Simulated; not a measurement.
**CH6ClGa: molecular dynamics (part 1 of 3)**

System: CH6ClGa.
Method: RKS PBE0-D4/def2-SVP.

It belongs to a series of runs on one base structure; here: dynamics from the highest image of the converged band. Figures and captions count atoms from 1; the log counts them from 0 in places.

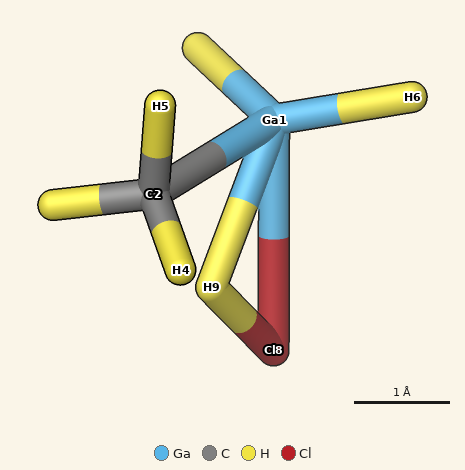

Fig. 1: The structure as given in the input (stick view, seen at a tilt; atoms are numbered from 1 in the order of the input). Sticks mark near contacts. Bond lengths as drawn: Cl–Ga 2.53 Å, Cl–H 1.48 Å, C–Ga 2.10 Å, C–H 1.10 to 1.11 Å and Ga–H 1.56 to 1.93 Å.

### Input file
```yaml
crystal:
  periodic: [false, false, false]
  atoms:
    - { symbol: Ga, position_ang: [-0.049981, -0.191052, 0.15295] }
    - { symbol: C, position_ang: [-0.031833, -0.02796, 2.243626] }
    - { symbol: H, position_ang: [-1.016163, -0.036863, 2.732709] }
    - { symbol: H, position_ang: [0.712042, -0.51261, 2.897234] }
    - { symbol: H, position_ang: [0.298469, 1.027217, 2.19336] }
    - { symbol: H, position_ang: [1.373307, -0.061267, -0.46749] }
    - { symbol: H, position_ang: [-1.438986, 0.198401, -0.435157] }
    - { symbol: Cl, position_ang: [-0.241049, -2.64411, 0.752286] }
    - { symbol: H, position_ang: [-0.110007, -1.453658, 1.61478] }
basis:
  gaussian: { orbitals: def2-SVP }
hamiltonian:
  xc: pbe0
  dispersion: d4
md:
  timestep: 0.5
  n_steps: 200
  ensemble: nve
  temperature: 100.0
  initial_velocities: maxwell_boltzmann
  seed: 8884
```

Run on 2 threads of Arm Neoverse N1, 54 GiB of memory available, shared host.

Launched with:
```bash
dft run input.yaml --threads 2 --pin off --max-ram 3072MiB --backend cpu --events-out ev --progress --plain --runs-dir out
```

### The program's output
```
Engine: dft, aarch64-unknown-linux-gnu
Functional definition: PBE0
  parameter a = 0.25
  parameter kappa = 0.804
  parameter beta = 0.06672455060314922
  exchange = (1 - a)*pbe_x(kappa = kappa, mu = beta*pi^2/3) + a*exact_x
  correlation = pbe_c(beta = beta)
1001 factors; integrals over basis functions are off by at most 3.9e-4 eV
mean field evaluation 1: about -66006.7493 eV, gradient 4.4e1 eV
mean field evaluation 2: about -66004.5327 eV, gradient 5.2e1 eV
mean field evaluation 4: about -66011.0093 eV, gradient 1.5e0 eV
mean field evaluation 8: about -66011.0234 eV, gradient 1.3e-1 eV
mean field -66011.02343058 eV, -2425.8603671952 hartree, gradient 2.6e-5 eV, S^2 0.000000; 0 other end points of the search recorded, 0 dependent functions left out
the calculation of the forces begins
reference -66011.02345886 eV, -2425.8603682343 hartree; 30, 30 occupied and 64, 64 virtual orbitals, 1001 factors
md step     0: t =     0.00 fs  T =   100.0 K  F+E_penalty+E_count = -66011.17304890 eV  E_kin = 0.090482 eV  conserved = -66011.08256690 eV  (25 SCF iters)
these checks for a lower state are left out or cut short: starts, cluster_reference, orbital_swaps, neighbouring_geometries, increment
1001 factors; integrals over basis functions are off by at most 4.0e-4 eV
mean field evaluation 16: about -66011.0128 eV, gradient 5.2e-1 eV
mean field -66011.02238813 eV, -2425.8603288857 hartree, gradient 1.2e-5 eV, S^2 0.000000; 0 other end points of the search recorded, 0 dependent functions left out
the calculation of the forces begins
reference -66011.02241640 eV, -2425.8603299246 hartree; 30, 30 occupied and 64, 64 virtual orbitals, 1001 factors
md step     1: t =     0.50 fs  T =    98.8 K  F+E_penalty+E_count = -66011.17196354 eV  E_kin = 0.089413 eV  conserved = -66011.08255013 eV  (24 SCF iters)
[... from here on the SCF iterations and repeated set-up lines of each step are left out, up to the last step ...]
md step     2: t =     1.00 fs  T =    95.5 K  F+E_penalty+E_count = -66011.16887198 eV  E_kin = 0.086365 eV  conserved = -66011.08250674 eV  (23 SCF iters)
md step     3: t =     1.50 fs  T =    90.6 K  F+E_penalty+E_count = -66011.16445696 eV  E_kin = 0.082007 eV  conserved = -66011.08245015 eV  (23 SCF iters)
md step     4: t =     2.00 fs  T =    85.3 K  F+E_penalty+E_count = -66011.15961232 eV  E_kin = 0.077216 eV  conserved = -66011.08239604 eV  (23 SCF iters)
md step     5: t =     2.50 fs  T =    80.5 K  F+E_penalty+E_count = -66011.15519771 eV  E_kin = 0.072840 eV  conserved = -66011.08235747 eV  (23 SCF iters)
md step     6: t =     3.00 fs  T =    76.8 K  F+E_penalty+E_count = -66011.15182730 eV  E_kin = 0.069485 eV  conserved = -66011.08234270 eV  (22 SCF iters)
md step     7: t =     3.50 fs  T =    74.5 K  F+E_penalty+E_count = -66011.14973729 eV  E_kin = 0.067384 eV  conserved = -66011.08235358 eV  (22 SCF iters)
md step     8: t =     4.00 fs  T =    73.4 K  F+E_penalty+E_count = -66011.14875744 eV  E_kin = 0.066372 eV  conserved = -66011.08238527 eV  (23 SCF iters)
md step     9: t =     4.50 fs  T =    72.9 K  F+E_penalty+E_count = -66011.14839045 eV  E_kin = 0.065964 eV  conserved = -66011.08242684 eV  (22 SCF iters)
md step    10: t =     5.00 fs  T =    72.4 K  F+E_penalty+E_count = -66011.14798330 eV  E_kin = 0.065519 eV  conserved = -66011.08246438 eV  (23 SCF iters)
md step    11: t =     5.50 fs  T =    71.2 K  F+E_penalty+E_count = -66011.14694898 eV  E_kin = 0.064465 eV  conserved = -66011.08248425 eV  (23 SCF iters)
md step    12: t =     6.00 fs  T =    69.1 K  F+E_penalty+E_count = -66011.14498009 eV  E_kin = 0.062502 eV  conserved = -66011.08247773 eV  (23 SCF iters)
md step    13: t =     6.50 fs  T =    66.0 K  F+E_penalty+E_count = -66011.14218207 eV  E_kin = 0.059737 eV  conserved = -66011.08244506 eV  (23 SCF iters)
md step    14: t =     7.00 fs  T =    62.6 K  F+E_penalty+E_count = -66011.13906584 eV  E_kin = 0.056669 eV  conserved = -66011.08239686 eV  (23 SCF iters)
md step    15: t =     7.50 fs  T =    59.7 K  F+E_penalty+E_count = -66011.13638067 eV  E_kin = 0.054030 eV  conserved = -66011.08235086 eV  (22 SCF iters)
md step    16: t =     8.00 fs  T =    58.0 K  F+E_penalty+E_count = -66011.13483562 eV  E_kin = 0.052510 eV  conserved = -66011.08232603 eV  (22 SCF iters)
md step    17: t =     8.50 fs  T =    58.0 K  F+E_penalty+E_count = -66011.13481140 eV  E_kin = 0.052478 eV  conserved = -66011.08233346 eV  (24 SCF iters)
md step    18: t =     9.00 fs  T =    59.5 K  F+E_penalty+E_count = -66011.13618873 eV  E_kin = 0.053817 eV  conserved = -66011.08237182 eV  (24 SCF iters)
md step    19: t =     9.50 fs  T =    61.8 K  F+E_penalty+E_count = -66011.13836828 eV  E_kin = 0.055940 eV  conserved = -66011.08242786 eV  (23 SCF iters)
md step    20: t =    10.00 fs  T =    64.1 K  F+E_penalty+E_count = -66011.14047445 eV  E_kin = 0.057992 eV  conserved = -66011.08248221 eV  (23 SCF iters)
md step    21: t =    10.50 fs  T =    65.4 K  F+E_penalty+E_count = -66011.14165437 eV  E_kin = 0.059137 eV  conserved = -66011.08251732 eV  (26 SCF iters)
md step    22: t =    11.00 fs  T =    65.0 K  F+E_penalty+E_count = -66011.14135187 eV  E_kin = 0.058828 eV  conserved = -66011.08252355 eV  (23 SCF iters)
md step    23: t =    11.50 fs  T =    63.0 K  F+E_penalty+E_count = -66011.13946250 eV  E_kin = 0.056962 eV  conserved = -66011.08250082 eV  (24 SCF iters)
md step    24: t =    12.00 fs  T =    59.5 K  F+E_penalty+E_count = -66011.13633624 eV  E_kin = 0.053879 eV  conserved = -66011.08245755 eV  (24 SCF iters)
md step    25: t =    12.50 fs  T =    55.5 K  F+E_penalty+E_count = -66011.13264894 eV  E_kin = 0.050242 eV  conserved = -66011.08240677 eV  (23 SCF iters)
md step    26: t =    13.00 fs  T =    51.8 K  F+E_penalty+E_count = -66011.12919981 eV  E_kin = 0.046838 eV  conserved = -66011.08236182 eV  (23 SCF iters)
md step    27: t =    13.50 fs  T =    49.0 K  F+E_penalty+E_count = -66011.12669892 eV  E_kin = 0.044366 eV  conserved = -66011.08233334 eV  (23 SCF iters)
md step    28: t =    14.00 fs  T =    47.8 K  F+E_penalty+E_count = -66011.12559722 eV  E_kin = 0.043270 eV  conserved = -66011.08232706 eV  (23 SCF iters)
md step    29: t =    14.50 fs  T =    48.2 K  F+E_penalty+E_count = -66011.12599453 eV  E_kin = 0.043652 eV  conserved = -66011.08234279 eV  (23 SCF iters)
md step    30: t =    15.00 fs  T =    50.0 K  F+E_penalty+E_count = -66011.12764263 eV  E_kin = 0.045268 eV  conserved = -66011.08237455 eV  (23 SCF iters)
md step    31: t =    15.50 fs  T =    52.6 K  F+E_penalty+E_count = -66011.13004166 eV  E_kin = 0.047630 eV  conserved = -66011.08241155 eV  (24 SCF iters)
md step    32: t =    16.00 fs  T =    55.4 K  F+E_penalty+E_count = -66011.13261010 eV  E_kin = 0.050169 eV  conserved = -66011.08244106 eV  (24 SCF iters)
md step    33: t =    16.50 fs  T =    58.0 K  F+E_penalty+E_count = -66011.13488658 eV  E_kin = 0.052435 eV  conserved = -66011.08245198 eV  (23 SCF iters)
md step    34: t =    17.00 fs  T =    60.0 K  F+E_penalty+E_count = -66011.13670500 eV  E_kin = 0.054266 eV  conserved = -66011.08243902 eV  (24 SCF iters)
md step    35: t =    17.50 fs  T =    61.8 K  F+E_penalty+E_count = -66011.13827830 eV  E_kin = 0.055873 eV  conserved = -66011.08240491 eV  (24 SCF iters)
md step    36: t =    18.00 fs  T =    63.9 K  F+E_penalty+E_count = -66011.14014702 eV  E_kin = 0.057785 eV  conserved = -66011.08236222 eV  (23 SCF iters)
md step    37: t =    18.50 fs  T =    67.0 K  F+E_penalty+E_count = -66011.14298555 eV  E_kin = 0.060657 eV  conserved = -66011.08232880 eV  (23 SCF iters)
md step    38: t =    19.00 fs  T =    71.8 K  F+E_penalty+E_count = -66011.14732667 eV  E_kin = 0.065005 eV  conserved = -66011.08232184 eV  (23 SCF iters)
md step    39: t =    19.50 fs  T =    78.4 K  F+E_penalty+E_count = -66011.15330292 eV  E_kin = 0.070953 eV  conserved = -66011.08234984 eV  (23 SCF iters)
md step    40: t =    20.00 fs  T =    86.3 K  F+E_penalty+E_count = -66011.16051464 eV  E_kin = 0.078105 eV  conserved = -66011.08241010 eV  (25 SCF iters)
md step    41: t =    20.50 fs  T =    94.6 K  F+E_penalty+E_count = -66011.16807889 eV  E_kin = 0.085591 eV  conserved = -66011.08248830 eV  (25 SCF iters)
md step    42: t =    21.00 fs  T =   102.0 K  F+E_penalty+E_count = -66011.17484937 eV  E_kin = 0.092285 eV  conserved = -66011.08256472 eV  (26 SCF iters)
md step    43: t =    21.50 fs  T =   107.3 K  F+E_penalty+E_count = -66011.17972715 eV  E_kin = 0.097108 eV  conserved = -66011.08261950 eV  (25 SCF iters)
md step    44: t =    22.00 fs  T =   109.8 K  F+E_penalty+E_count = -66011.18196899 eV  E_kin = 0.099331 eV  conserved = -66011.08263805 eV  (25 SCF iters)
md step    45: t =    22.50 fs  T =   109.2 K  F+E_penalty+E_count = -66011.18141244 eV  E_kin = 0.098799 eV  conserved = -66011.08261366 eV  (25 SCF iters)
md step    46: t =    23.00 fs  T =   106.1 K  F+E_penalty+E_count = -66011.17857300 eV  E_kin = 0.096024 eV  conserved = -66011.08254861 eV  (25 SCF iters)
md step    47: t =    23.50 fs  T =   101.8 K  F+E_penalty+E_count = -66011.17459528 eV  E_kin = 0.092141 eV  conserved = -66011.08245478 eV  (25 SCF iters)
md step    48: t =    24.00 fs  T =    98.0 K  F+E_penalty+E_count = -66011.17105450 eV  E_kin = 0.088702 eV  conserved = -66011.08235212 eV  (25 SCF iters)
md step    49: t =    24.50 fs  T =    96.5 K  F+E_penalty+E_count = -66011.16962727 eV  E_kin = 0.087360 eV  conserved = -66011.08226700 eV  (23 SCF iters)
md step    50: t =    25.00 fs  T =    98.9 K  F+E_penalty+E_count = -66011.17167856 eV  E_kin = 0.089453 eV  conserved = -66011.08222511 eV  (23 SCF iters)
md step    51: t =    25.50 fs  T =   105.7 K  F+E_penalty+E_count = -66011.17786735 eV  E_kin = 0.095624 eV  conserved = -66011.08224296 eV  (22 SCF iters)
md step    52: t =    26.00 fs  T =   116.7 K  F+E_penalty+E_count = -66011.18790219 eV  E_kin = 0.105582 eV  conserved = -66011.08232011 eV  (23 SCF iters)
md step    53: t =    26.50 fs  T =   130.5 K  F+E_penalty+E_count = -66011.20055884 eV  E_kin = 0.118122 eV  conserved = -66011.08243716 eV  (23 SCF iters)
md step    54: t =    27.00 fs  T =   145.3 K  F+E_penalty+E_count = -66011.21398702 eV  E_kin = 0.131425 eV  conserved = -66011.08256176 eV  (26 SCF iters)
md step    55: t =    27.50 fs  T =   158.7 K  F+E_penalty+E_count = -66011.22621596 eV  E_kin = 0.143557 eV  conserved = -66011.08265915 eV  (26 SCF iters)
md step    56: t =    28.00 fs  T =   169.1 K  F+E_penalty+E_count = -66011.23568909 eV  E_kin = 0.152984 eV  conserved = -66011.08270515 eV  (26 SCF iters)
md step    57: t =    28.50 fs  T =   175.7 K  F+E_penalty+E_count = -66011.24164321 eV  E_kin = 0.158951 eV  conserved = -66011.08269259 eV  (25 SCF iters)
md step    58: t =    29.00 fs  T =   178.6 K  F+E_penalty+E_count = -66011.24422337 eV  E_kin = 0.161591 eV  conserved = -66011.08263262 eV  (25 SCF iters)
md step    59: t =    29.50 fs  T =   178.8 K  F+E_penalty+E_count = -66011.24432314 eV  E_kin = 0.161776 eV  conserved = -66011.08254743 eV  (25 SCF iters)
md step    60: t =    30.00 fs  T =   177.7 K  F+E_penalty+E_count = -66011.24324544 eV  E_kin = 0.160784 eV  conserved = -66011.08246185 eV  (25 SCF iters)
md step    61: t =    30.50 fs  T =   176.7 K  F+E_penalty+E_count = -66011.24231995 eV  E_kin = 0.159925 eV  conserved = -66011.08239482 eV  (25 SCF iters)
md step    62: t =    31.00 fs  T =   177.1 K  F+E_penalty+E_count = -66011.24260630 eV  E_kin = 0.160251 eV  conserved = -66011.08235515 eV  (25 SCF iters)
md step    63: t =    31.50 fs  T =   179.5 K  F+E_penalty+E_count = -66011.24474998 eV  E_kin = 0.162408 eV  conserved = -66011.08234219 eV  (23 SCF iters)
md step    64: t =    32.00 fs  T =   184.2 K  F+E_penalty+E_count = -66011.24898373 eV  E_kin = 0.166634 eV  conserved = -66011.08234998 eV  (25 SCF iters)
md step    65: t =    32.50 fs  T =   191.0 K  F+E_penalty+E_count = -66011.25521334 eV  E_kin = 0.172841 eV  conserved = -66011.08237229 eV  (25 SCF iters)
md step    66: t =    33.00 fs  T =   199.7 K  F+E_penalty+E_count = -66011.26311336 eV  E_kin = 0.180707 eV  conserved = -66011.08240587 eV  (26 SCF iters)
md step    67: t =    33.50 fs  T =   209.7 K  F+E_penalty+E_count = -66011.27218276 eV  E_kin = 0.189732 eV  conserved = -66011.08245074 eV  (27 SCF iters)
md step    68: t =    34.00 fs  T =   220.2 K  F+E_penalty+E_count = -66011.28175435 eV  E_kin = 0.199247 eV  conserved = -66011.08250766 eV  (28 SCF iters)
md step    69: t =    34.50 fs  T =   230.3 K  F+E_penalty+E_count = -66011.29099410 eV  E_kin = 0.208420 eV  conserved = -66011.08257384 eV  (28 SCF iters)
md step    70: t =    35.00 fs  T =   239.1 K  F+E_penalty+E_count = -66011.29895229 eV  E_kin = 0.216313 eV  conserved = -66011.08263960 eV  (28 SCF iters)
md step    71: t =    35.50 fs  T =   245.4 K  F+E_penalty+E_count = -66011.30471998 eV  E_kin = 0.222034 eV  conserved = -66011.08268622 eV  (28 SCF iters)
md step    72: t =    36.00 fs  T =   248.7 K  F+E_penalty+E_count = -66011.30770675 eV  E_kin = 0.225015 eV  conserved = -66011.08269158 eV  (28 SCF iters)
md step    73: t =    36.50 fs  T =   249.0 K  F+E_penalty+E_count = -66011.30796498 eV  E_kin = 0.225325 eV  conserved = -66011.08263984 eV  (28 SCF iters)
md step    74: t =    37.00 fs  T =   247.4 K  F+E_penalty+E_count = -66011.30640252 eV  E_kin = 0.223867 eV  conserved = -66011.08253562 eV  (28 SCF iters)
md step    75: t =    37.50 fs  T =   245.7 K  F+E_penalty+E_count = -66011.30468501 eV  E_kin = 0.222274 eV  conserved = -66011.08241140 eV  (28 SCF iters)
md step    76: t =    38.00 fs  T =   245.8 K  F+E_penalty+E_count = -66011.30473182 eV  E_kin = 0.222413 eV  conserved = -66011.08231859 eV  (28 SCF iters)
md step    77: t =    38.50 fs  T =   249.4 K  F+E_penalty+E_count = -66011.30794678 eV  E_kin = 0.225644 eV  conserved = -66011.08230238 eV  (28 SCF iters)
md step    78: t =    39.00 fs  T =   256.6 K  F+E_penalty+E_count = -66011.31455809 eV  E_kin = 0.232184 eV  conserved = -66011.08237427 eV  (28 SCF iters)
md step    79: t =    39.50 fs  T =   266.3 K  F+E_penalty+E_count = -66011.32346028 eV  E_kin = 0.240956 eV  conserved = -66011.08250393 eV  (28 SCF iters)
md step    80: t =    40.00 fs  T =   276.3 K  F+E_penalty+E_count = -66011.33267121 eV  E_kin = 0.250034 eV  conserved = -66011.08263748 eV  (28 SCF iters)
md step    81: t =    40.50 fs  T =   284.5 K  F+E_penalty+E_count = -66011.34013911 eV  E_kin = 0.257411 eV  conserved = -66011.08272789 eV  (28 SCF iters)
md step    82: t =    41.00 fs  T =   289.2 K  F+E_penalty+E_count = -66011.34446028 eV  E_kin = 0.261706 eV  conserved = -66011.08275452 eV  (28 SCF iters)
md step    83: t =    41.50 fs  T =   290.1 K  F+E_penalty+E_count = -66011.34520873 eV  E_kin = 0.262485 eV  conserved = -66011.08272373 eV  (25 SCF iters)
md step    84: t =    42.00 fs  T =   287.6 K  F+E_penalty+E_count = -66011.34286077 eV  E_kin = 0.260205 eV  conserved = -66011.08265590 eV  (28 SCF iters)
md step    85: t =    42.50 fs  T =   282.8 K  F+E_penalty+E_count = -66011.33849447 eV  E_kin = 0.255922 eV  conserved = -66011.08257226 eV  (25 SCF iters)
md step    86: t =    43.00 fs  T =   277.4 K  F+E_penalty+E_count = -66011.33345914 eV  E_kin = 0.250971 eV  conserved = -66011.08248826 eV  (25 SCF iters)
md step    87: t =    43.50 fs  T =   272.7 K  F+E_penalty+E_count = -66011.32911898 eV  E_kin = 0.246704 eV  conserved = -66011.08241463 eV  (25 SCF iters)
md step    88: t =    44.00 fs  T =   270.0 K  F+E_penalty+E_count = -66011.32667290 eV  E_kin = 0.244314 eV  conserved = -66011.08235933 eV  (25 SCF iters)
md step    89: t =    44.50 fs  T =   270.4 K  F+E_penalty+E_count = -66011.32701342 eV  E_kin = 0.244683 eV  conserved = -66011.08233076 eV  (25 SCF iters)
md step    90: t =    45.00 fs  T =   274.4 K  F+E_penalty+E_count = -66011.33058805 eV  E_kin = 0.248250 eV  conserved = -66011.08233785 eV  (25 SCF iters)
md step    91: t =    45.50 fs  T =   281.7 K  F+E_penalty+E_count = -66011.33726394 eV  E_kin = 0.254878 eV  conserved = -66011.08238616 eV  (25 SCF iters)
md step    92: t =    46.00 fs  T =   291.5 K  F+E_penalty+E_count = -66011.34624272 eV  E_kin = 0.263768 eV  conserved = -66011.08247520 eV  (25 SCF iters)
md step    93: t =    46.50 fs  T =   302.3 K  F+E_penalty+E_count = -66011.35609030 eV  E_kin = 0.273499 eV  conserved = -66011.08259126 eV  (27 SCF iters)
md step    94: t =    47.00 fs  T =   311.9 K  F+E_penalty+E_count = -66011.36496312 eV  E_kin = 0.282257 eV  conserved = -66011.08270633 eV  (28 SCF iters)
md step    95: t =    47.50 fs  T =   318.6 K  F+E_penalty+E_count = -66011.37105495 eV  E_kin = 0.288273 eV  conserved = -66011.08278155 eV  (28 SCF iters)
md step    96: t =    48.00 fs  T =   321.0 K  F+E_penalty+E_count = -66011.37319589 eV  E_kin = 0.290416 eV  conserved = -66011.08278030 eV  (28 SCF iters)
md step    97: t =    48.50 fs  T =   319.1 K  F+E_penalty+E_count = -66011.37139717 eV  E_kin = 0.288708 eV  conserved = -66011.08268898 eV  (28 SCF iters)
md step    98: t =    49.00 fs  T =   314.4 K  F+E_penalty+E_count = -66011.36704051 eV  E_kin = 0.284508 eV  conserved = -66011.08253286 eV  (28 SCF iters)
md step    99: t =    49.50 fs  T =   309.6 K  F+E_penalty+E_count = -66011.36248163 eV  E_kin = 0.280108 eV  conserved = -66011.08237411 eV  (28 SCF iters)
md step   100: t =    50.00 fs  T =   307.1 K  F+E_penalty+E_count = -66011.36011648 eV  E_kin = 0.277833 eV  conserved = -66011.08228368 eV  (27 SCF iters)
md step   101: t =    50.50 fs  T =   308.4 K  F+E_penalty+E_count = -66011.36132825 eV  E_kin = 0.279026 eV  conserved = -66011.08230197 eV  (27 SCF iters)
md step   102: t =    51.00 fs  T =   313.3 K  F+E_penalty+E_count = -66011.36588595 eV  E_kin = 0.283469 eV  conserved = -66011.08241658 eV  (24 SCF iters)
md step   103: t =    51.50 fs  T =   320.0 K  F+E_penalty+E_count = -66011.37211678 eV  E_kin = 0.289543 eV  conserved = -66011.08257376 eV  (27 SCF iters)
md step   104: t =    52.00 fs  T =   326.0 K  F+E_penalty+E_count = -66011.37769421 eV  E_kin = 0.294983 eV  conserved = -66011.08271169 eV  (27 SCF iters)
md step   105: t =    52.50 fs  T =   329.1 K  F+E_penalty+E_count = -66011.38056511 eV  E_kin = 0.297776 eV  conserved = -66011.08278897 eV  (25 SCF iters)
```

Run time: the PBE0-D4/def2-SVP dynamics run behind this (9 atoms in its input) took 13 min (wall time) on 2 threads of Arm Neoverse N1. The machine was shared with other jobs. The program was a development build.
